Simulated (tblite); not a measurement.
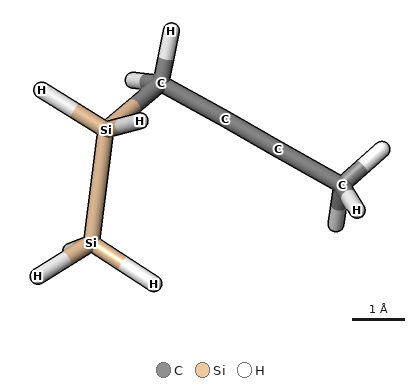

Figure 1. The structure (stick view, seen at a tilt).

## C₄H₁₀Si₂: frequency calculation

The run: frequency calculation of C₄H₁₀Si₂, SMILES CC#CC[SiH2][SiH3]. Method and program: GFN2-xTB harmonic vibrations, gas phase (tblite 0.8.0).

It belongs to a series of runs on one base structure; here: C replaced by Si.

## The input
```
{"job": {"kind": "ir", "xc": "GFN2-xTB", "basis": "xTB"}, "charge": 0, "multiplicity": 1}
C      2.961782    -0.677661     0.673323
C      1.842931    -0.216406    -0.123284
C      0.924850     0.161907    -0.795564
C     -0.199938     0.628933    -1.570299
Si    -1.664366     1.118801    -0.431669
Si    -2.202143    -0.636143     0.969211
H      2.879346    -1.750712     0.847999
H      2.973014    -0.164844     1.635724
H      3.901229    -0.477091     0.157216
H      0.113994     1.481745    -2.176770
H     -0.511149    -0.160917    -2.259177
H     -2.747407     1.530991    -1.341606
H     -1.257165     2.338094     0.283244
H     -3.484768    -0.413444     1.643763
H     -1.207168    -0.842976     2.023571
H     -2.330640    -1.911333     0.255358
```

The first line tells a small driver script what to run in tblite; the rest is the geometry in Å.

Machine: 1 CPU thread, shared host.

Launched with:
```bash
OMP_NUM_THREADS=1 python <driver script> task.json out
```

## What the program printed
```
mode    cm-1     km/mol
  1     -11.4      0.00
  2      17.5      0.01
  3      36.2      0.02
  4      81.5      0.49
  5     132.6      1.67
  6     219.7      2.21
  7     246.3      6.00
  8     297.1      0.14
  9     341.4     17.16
 10     378.8     48.65
 11     440.4     35.01
 12     466.5      0.41
 13     471.8      0.46
 14     566.3      4.97
 15     635.7    241.47
 16     717.0    226.80
 17     756.7    485.53
 18     789.3    254.73
 19     808.2     13.53
 20     816.3    134.88
 21     818.1    126.25
 22     823.5     74.92
 23    1024.9     11.77
 24    1029.1      7.66
 25    1118.5      2.26
 26    1184.0      2.92
 27    1234.0     75.52
 28    1394.0      1.89
 29    1444.2      1.55
 30    1463.7      3.82
 31    1464.5      4.31
 32    2164.6    327.54
 33    2188.5    123.65
 34    2223.1    492.88
 35    2229.6    317.94
 36    2246.2    287.58
 37    2413.1      1.22
 38    2938.4     41.46
 39    2956.5     36.86
 40    2990.6     30.87
 41    2993.3     31.96
 42    3002.9     36.01
```

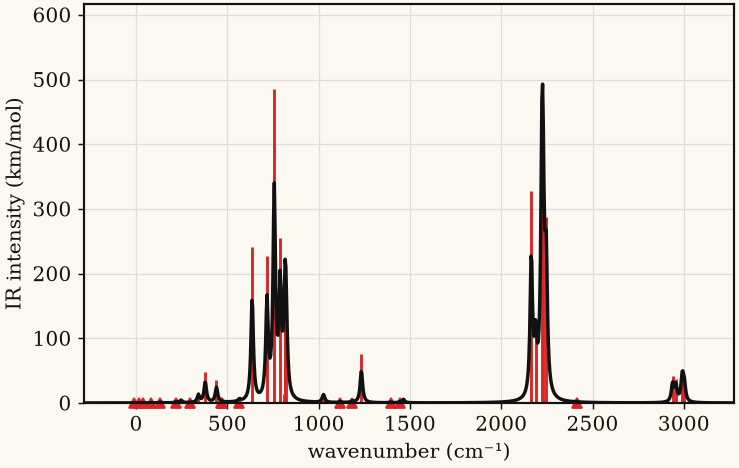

Figure 2. Harmonic infrared spectrum, unscaled: sticks (degenerate modes added up, dark ones marked on the axis) with a Lorentzian envelope of 16 cm⁻¹ full width, scaled to the tallest stick; imaginary modes are drawn at negative wavenumbers. 42 modes from 11i to 3003 cm⁻¹, 1 imaginary beyond 8i (11i cm⁻¹): not a clean minimum; so soft a mode can be a shallow saddle, an incomplete relaxation or noise of the force constants. The strongest line is at 2223 cm⁻¹ (493 km/mol).

## Key numbers

- outcome: converged
- total energy: −463.7175 eV
- zero-point energy: 70.8560 kcal/mol
- wall time: 0.88 s
- peak memory: 0.18 GiB

Hardware: one thread of Arm Neoverse N1. The machine was shared with other jobs.
